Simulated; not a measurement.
# CsRe: from a guess to a relaxed structure

Where does this trial cell of CsRe go when cell and atoms are let free?

Method: DFT PBE, scalar-relativistic, plane waves, PAW.

## (1) The system as given

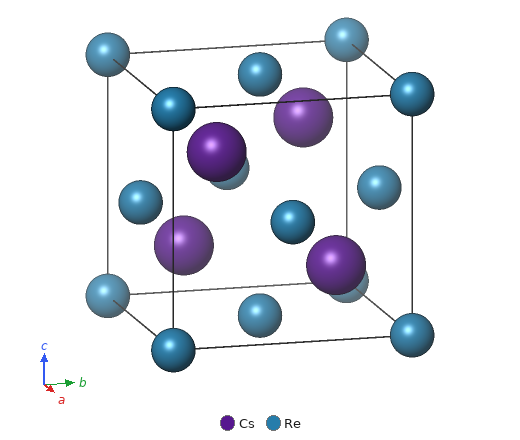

The starting structure, seen slightly off an axis (caesium purple, rhenium blue). Atoms on the faces are drawn again on the opposite ones. The cell drawn here is the conventional one.

As a file:

```
CELL_PARAMETERS angstrom
0.00000 4.46765 4.46765
4.46765 0.00000 4.46765
4.46765 4.46765 0.00000
ATOMIC_POSITIONS crystal
Cs 0.75000 0.75000 0.75000
Re 0.00000 0.00000 0.00000
```

A structure generator made this guess: ordered superstructure of diamond (F-43m, No. 216). The dimensions are guesses.

## (2) The guess as it stands, on a coarse mesh

Contents of input.yaml:

```yaml
crystal:
  lattice:
    - [0.0, 4.46765331, 4.46765331]
    - [4.46765331, 0.0, 4.46765331]
    - [4.46765331, 4.46765331, 0.0]
  atoms:
    - { symbol: Cs, position: [0.75, 0.75, 0.75] }
    - { symbol: Re, position: [0.0, 0.0, 0.0] }
basis:
  ecutwfc: 420
kpoints:
  mp_grid: { grid: [4, 4, 4] }
hamiltonian:
  xc: pbe
scf:
  occupations: { method: gaussian, width: 0.1 }
  lower_state_search: "off"
output:
  forces: true
  stress: true
  eigenvalues: true
```

Run with:

```console
$ dft run input.yaml --threads 1 --pin off --max-ram 2048MiB --backend cpu --events-out ev --progress --plain --runs-dir out
```

The program printed (excerpt; [...] marks lines left out):

```text
[...]
SCF converged after 8 iterations
Free energy (F): -16530.093575 eV
[...]
E sigma→0 (E₀):  -16529.989889 eV
Entropy (-TS):   -0.207372 eV (-103.686 meV/atom)
Fermi energy:    1.466931 eV
[...]
--- Forces (eV/Å), atoms counted from 1 ---
  atom   1  Cs    -0.00000000     0.00000000    -0.00000000
  atom   2  Re     0.00000000    -0.00000000     0.00000000
[...]
--- Stress (GPa, compression-positive) ---
       -0.644831       0.000000       0.000000
        0.000000      -0.644831      -0.000000
        0.000000      -0.000000      -0.644831
  P = ⅓ Tr σ = -0.6448 GPa (-6.448 kbar)
--- Band table (eV; the first three rows and the last of 8) ---
  k-point 0: bands = ["-77.6001", "-39.5049", "-39.5049", "-39.5049", "-20.7834", "-7.6097", "-7.6097", "-7.6097", "-0.5953", "1.4192", "1.4192", "1.4969", "1.4969", "1.4969", "4.1158", "4.1158"]
[...]
```

It took 2.3 s on 1 thread of Arm Neoverse V2, shared host; peak memory 0.36 GiB.

Read-out: pressure -0.6 GPa, largest force 0.00 eV/Å, gap on this mesh none (metal). The coarse relaxation is skipped.

## (3) Spin check on a coarse mesh

input.yaml: that of step 2 with these lines changed.

```diff
@@ -7,3 +7,3 @@
     - { symbol: Cs, position: [0.75, 0.75, 0.75] }
-    - { symbol: Re, position: [0.0, 0.0, 0.0] }
+    - { symbol: Re, position: [0.0, 0.0, 0.0], spin: 1.0 }
 basis:
@@ -21 +21,4 @@
   eigenvalues: true
+  populations: true
+magnetization:
+  spin_polarized: true
```

Run with:

```console
$ dft run input.yaml --threads 1 --pin off --max-ram 2048MiB --backend cpu --events-out ev --progress --plain --runs-dir out
```

The program printed (excerpt; [...] marks lines left out):

```text
[...]
No search for a lower state was made along the close's negative reading: the deck asks for none (scf.lower_state_search: off) (following: asked_to_warn; scf.lower_state_search in the input reference).
SCF converged after 18 iterations
Magnetization: 4.0268 μB (14.0134 up, 9.9866 down)
Absolute magnetization: 4.1632 μB (∫|ρ↑−ρ↓|, with the PAW one-centre terms)
[...]
  P = ⅓ Tr σ = -0.5040 GPa (-5.040 kbar)
--- Band table (eV; the first three rows and the last of 16) ---
  k-point 0 ↑: bands = ["-78.1410", "-40.2860", "-40.2860", "-40.2860", "-20.8125", "-7.6376", "-7.6376", "-7.6376", "-1.0802", "0.4990", "0.4990", "0.5728", "0.5728", "0.5728", "3.8681", "3.8681", "3.8681"]
[...]
--- Löwdin populations: 2 sites ---
  site symbol       q [e]    m [muB]
     0     Cs      8.3483    -0.0508
     1     Re     15.4703     4.1541
  spilling = 0.007556 (of n_electrons = 24.000000)
```

It took 7.4 s on 1 thread of Arm Neoverse V2, shared host; peak memory 0.38 GiB.

By site:

```tsv
atom	moment in the atom's sphere (μB)	Löwdin electrons
Cs1	0.01	8.35
Re2	3.83	15.47
```

The Löwdin counts miss 0.18 of the 24 electrons, which the atomic orbitals do not span, so they are no charges.

The same cell is solved with trial moments on Re. The largest site moment that stays is 3.83 μB and the cell's total 4.03 μB. The workflow keeps spin only above 0.25 μB on a site, so spin is kept from here on.

[end of part 1 of 3]
